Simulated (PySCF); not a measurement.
**NMR shielding calculation of C5H4F4S**

- system: C5H4F4S
- method: GIAO wB97X/pcSseg-1 NMR shielding, non-relativistic, IEF-PCM acetone (PySCF 2.14.0)

The geometry comes from this level: GFN2-xTB. It belongs to a series of runs on one base structure; here: solvent acetone; wB97X/pcSseg-1; grid level 4; level_shift 0.1. Figures and captions count atoms from 1; the log counts them from 0 in places.

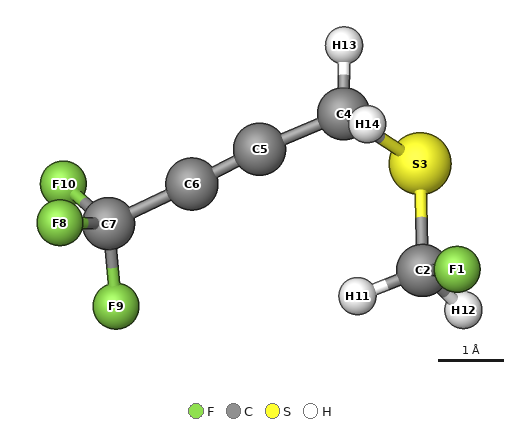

Figure 1. The structure (ball-and-stick view, seen at a tilt; atoms are numbered from 1 in the order of the input). Bond lengths as drawn: C–C 1.20 to 1.45 Å, C–F 1.34 to 1.36 Å, C–H 1.09 Å and C–S 1.81 to 1.84 Å.

**Input**
```
{"job": {"kind": "nmr", "xc": "wB97X", "basis": "pcSseg-1", "solvent": "acetone", "pop": false, "scf": {"level_shift": 0.1}, "grid": 4}, "charge": 0, "multiplicity": 1}
F      2.893856     1.083728    -0.180363
C      2.310126    -0.060489    -0.631682
S      1.199942     0.274882    -2.024912
C     -0.052592     1.292642    -1.139820
C     -0.789953     0.489561    -0.212030
C     -1.334037    -0.254331     0.558040
C     -2.030713    -1.121568     1.493392
F     -2.493707    -0.449619     2.559062
F     -1.226450    -2.089441     1.966708
F     -3.083462    -1.734035     0.931819
H      1.749322    -0.502201     0.196397
H      3.094503    -0.727691    -0.993819
H     -0.707717     1.693245    -1.913077
H      0.470205     2.104846    -0.631883
```

The first line tells a small driver script what to run in PySCF; the rest is the geometry in Å.

Machine: 1 CPU thread, shared host.

Command:
```bash
OMP_NUM_THREADS=1 python <driver script> task.json out
```

**The program's output**
```
final grid: 349912 points
cycle   1  E = -989.9393403918  dE =  1.917e+00  |g| = 1.210e+00  |ddm| = 3.731e+00
cycle   2  E = -990.0571267664  dE = -1.178e-01  |g| = 1.104e+00  |ddm| = 1.513e+00
cycle   3  E = -990.2289376485  dE = -1.718e-01  |g| = 1.104e-01  |ddm| = 5.106e-01
cycle   4  E = -990.2315846586  dE = -2.647e-03  |g| = 3.423e-02  |ddm| = 1.206e-01
cycle   5  E = -990.2319089445  dE = -3.243e-04  |g| = 1.075e-02  |ddm| = 5.590e-02
cycle   6  E = -990.2319463058  dE = -3.736e-05  |g| = 3.859e-03  |ddm| = 1.835e-02
cycle   7  E = -990.2319524218  dE = -6.116e-06  |g| = 1.139e-03  |ddm| = 7.549e-03
cycle   8  E = -990.2319533396  dE = -9.178e-07  |g| = 4.085e-04  |ddm| = 3.155e-03
cycle   9  E = -990.2319534736  dE = -1.340e-07  |g| = 1.903e-04  |ddm| = 1.194e-03
cycle  10  E = -990.2319534968  dE = -2.323e-08  |g| = 7.372e-05  |ddm| = 4.491e-04
cycle  11  E = -990.2319535022  dE = -5.352e-09  |g| = 2.753e-05  |ddm| = 2.229e-04
cycle  12  E = -990.2319535033  dE = -1.097e-09  |g| = 1.323e-05  |ddm| = 1.082e-04
cycle  13  E = -990.2319535035  dE = -2.242e-10  |g| = 4.133e-06  |ddm| = 5.454e-05
level shift removed, Fock matrix diagonalised once more
converged SCF energy = -990.2319535035

GIAO shielding tensors (ppm)
atom      isotropic    diamagn.    paramagn.     s11        s22        s33       span
  0 F      411.071     473.872     -62.802    344.817    411.095    477.299    132.482
  1 C      100.788     246.640    -145.852     55.940     89.873    156.550    100.611
  2 S      435.478    1055.904    -620.426    284.448    415.331    606.655    322.207
  3 C      171.895     253.532     -81.637    155.640    174.404    185.642     30.002
  4 C       91.837     264.132    -172.295     -0.984     15.143    261.352    262.335
  5 C      113.668     258.833    -145.165     29.834     38.069    273.101    243.266
  6 C       65.804     246.155    -180.351     59.770     68.746     68.895      9.124
  7 F      241.257     472.196    -230.939    152.110    223.535    348.126    196.015
  8 F      241.222     475.507    -234.285    152.162    222.575    348.930    196.768
  9 F      242.724     471.677    -228.954    154.151    225.533    348.488    194.338
 10 H       25.611      30.934      -5.323     20.601     26.684     29.548      8.946
 11 H       25.865      27.762      -1.897     20.825     25.609     31.160     10.335
 12 H       28.449      27.611       0.838     21.971     26.717     36.659     14.687
 13 H       27.956      29.440      -1.484     22.320     27.233     34.316     11.996
```

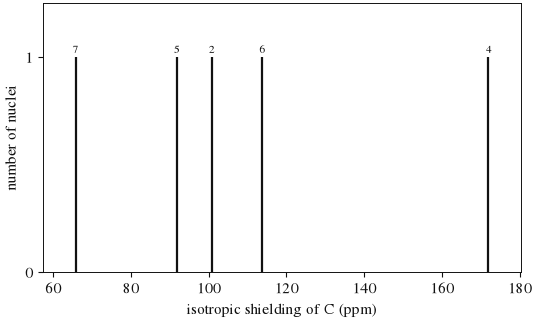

Figure 2. Isotropic shieldings of the carbon nuclei in this fixed geometry, labelled by atom number; shielding grows to the right, so chemical shift grows to the left. The least shielded is C7 (65.8 ppm), the most shielded C4 (171.9 ppm).

**Key numbers**

```json
{"quantity": "outcome", "value": "converged"}
{"quantity": "total energy", "value": "−990.231954 hartree"}
{"quantity": "HOMO", "value": "−9.78 eV"}
{"quantity": "LUMO", "value": "1.54 eV"}
{"quantity": "dipole moment", "value": "2.05 D"}
{"quantity": "isotropic shielding, F", "value": "241.2 to 411.1 ppm"}
{"quantity": "isotropic shielding, C", "value": "65.8 to 171.9 ppm"}
{"quantity": "isotropic shielding, S", "value": "435.5 ppm"}
{"quantity": "isotropic shielding, H", "value": "25.6 to 28.4 ppm"}
{"quantity": "wall time", "value": "69 s"}
{"quantity": "peak memory", "value": "1.1 GiB"}
```

**Remarks**

Settings chosen away from the usual ones: solvent acetone; wB97X/pcSseg-1; grid level 4; level_shift 0.1.

Hardware: one thread of Arm Neoverse V2. The machine was shared with other jobs.
